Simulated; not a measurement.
# Structure: Ga₂S₂ 3 layers

Ga₂S₂ 3 layers; a = 3.592 Å in the plane. This is the relaxed structure, by PBE with D3(BJ) dispersion.

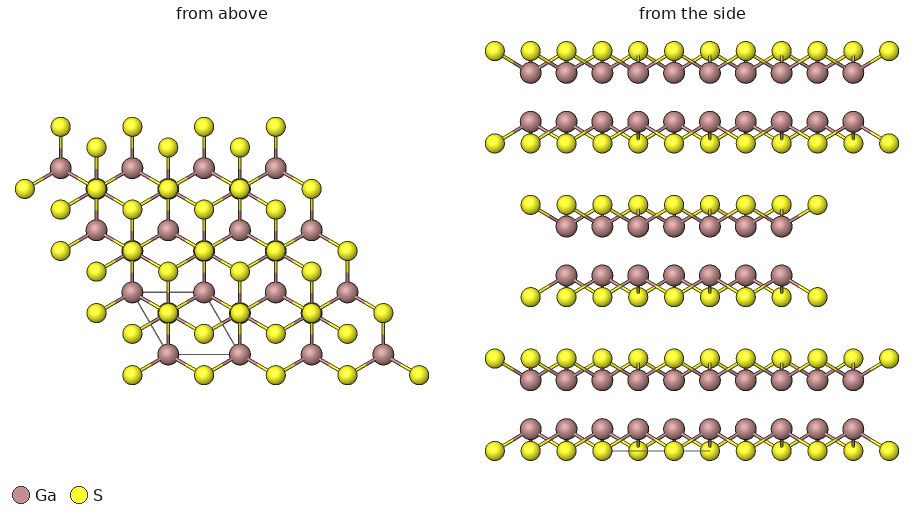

Six layers lie on one another. The gap between them, from the highest nuclei of one to the lowest of the next, measures 2.45 or 3.08 Å, and no bonds cross it. Atoms on its two sides lie straight above one another. Around each Ga lie three S, 2.34 Å away.

The run (cell relaxation, PBE-D3(BJ), GaS, 12 atoms, k-mesh 12×12×1, cutoff 420 eV) took 6.4 min on 4 threads of Intel Xeon at 2.50GHz (Skylake/Cascade Lake), shared host.
